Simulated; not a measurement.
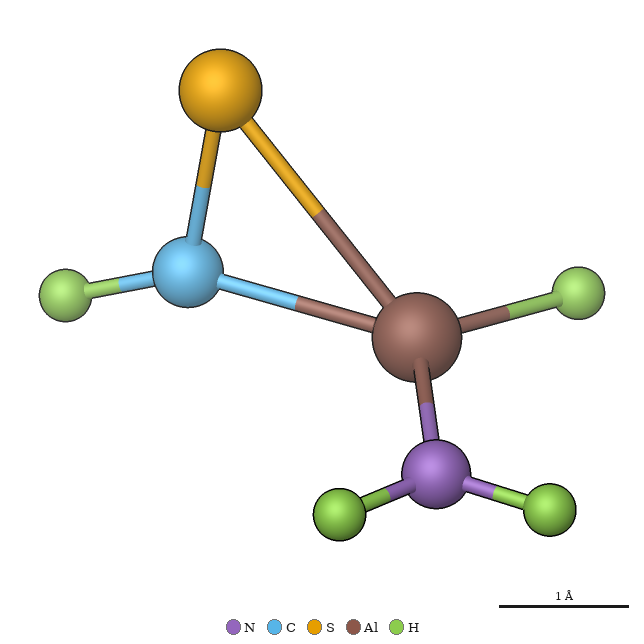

A ball-and-stick model of a molecule. Every bond is drawn as one stick, whatever its order.

Describe the molecule.

It has 8 atoms: 1 carbon, 4 hydrogen, 1 aluminium, 1 nitrogen and 1 sulfur (CH₄AlNS). The point group is C1. Coordination, clear cases only: 1 N trigonal planar.

The parts below concern this one geometry. Atoms keep their numbers from picture to picture. The geometry was computed by an optimisation with PBE0-D4/def2-TZVP. No frequency run is at hand to confirm it as a minimum.

**Geometry**

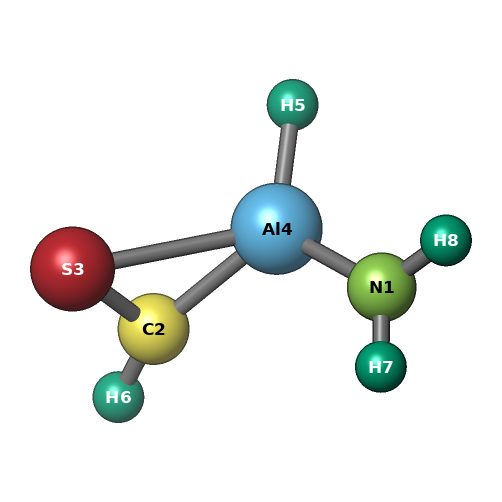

Atoms carry their numbers in the input. No frequency run is at hand to confirm it as a minimum.

List the bonds and their lengths.

| bond | length (Å) |
| --- | --- |
| N1–Al4 | 1.772 |
| N1–H7 | 1.006 |
| N1–H8 | 1.007 |
| C2–S3 | 1.636 |
| C2–Al4 | 1.949 |
| C2–H6 | 1.090 |
| S3–Al4 | 2.466 |
| Al4–H5 | 1.576 |

**Charges**

The questions are on Mulliken charges. No frequency run is at hand to confirm it as a minimum. Method: RKS PBE0-D4/def2-TZVP.

**Which atom carries the highest charge (most positive or least negative)?**

Al4 (0.45 e).

**And the lowest?**

N1 (−0.67 e).

List the Mulliken charges.

```json
{"atom": "N1", "value (e)": "−0.67"}
{"atom": "C2", "value (e)": "−0.21"}
{"atom": "S3", "value (e)": "−0.07"}
{"atom": "Al4", "value (e)": "0.45"}
{"atom": "H5", "value (e)": "−0.12"}
{"atom": "H6", "value (e)": "0.16"}
{"atom": "H7", "value (e)": "0.23"}
{"atom": "H8", "value (e)": "0.23"}
```

**Electronic properties**

No frequency run is at hand to confirm it as a minimum. Properties computed with RHF-CCSD(T), frozen core/def2-TZVPP.

**Estimate the T1 diagnostic.**

0.017.

**Dipole moment**

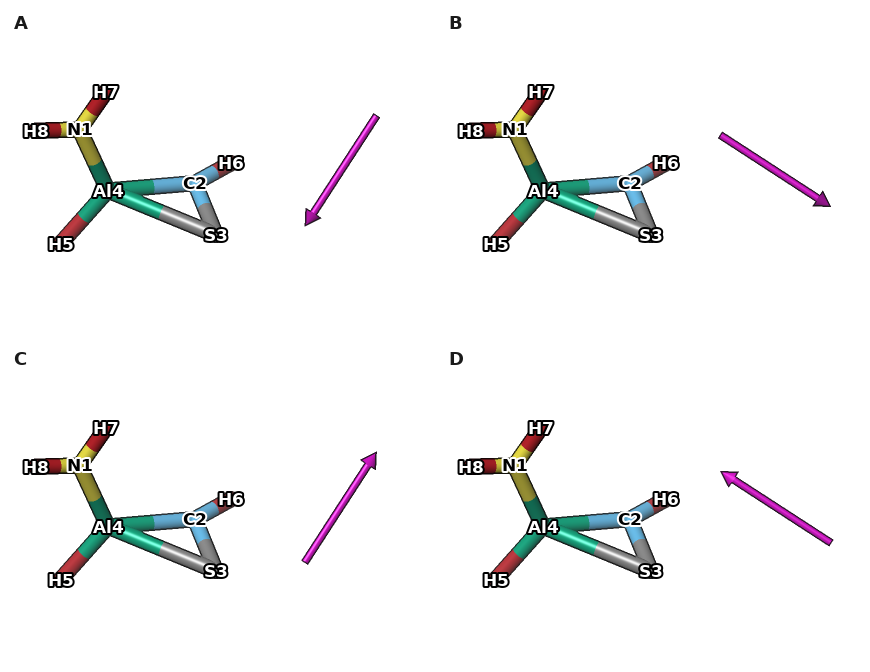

The same molecule four times, each with an arrow. No frequency run is at hand to confirm it as a minimum. Level of theory: RKS PBE0-D4/def2-TZVP.

**Which arrow points along the dipole moment, from the negative to the positive end?**

C. The dipole moment is 1.43 D; it points from the side of H5 to the side of H6, H7 (the outermost atoms at the two ends).

Mulliken values depend strongly on the basis set and can even reverse the polarity of a bond.

Wall times with 8 atoms in the input: PBE0-D4/def2-TZVP, 31 s; CCSD(T)/def2-TZVPP, 62 s. They ran on 2 threads of Arm Neoverse V2. Launch command: `dft run in.yaml --threads 2 --pin off --events-out ev --progress --plain --max-ram 4352MiB`. This isn't a like-for-like benchmark. The hosts were shared, and the program was a development build.
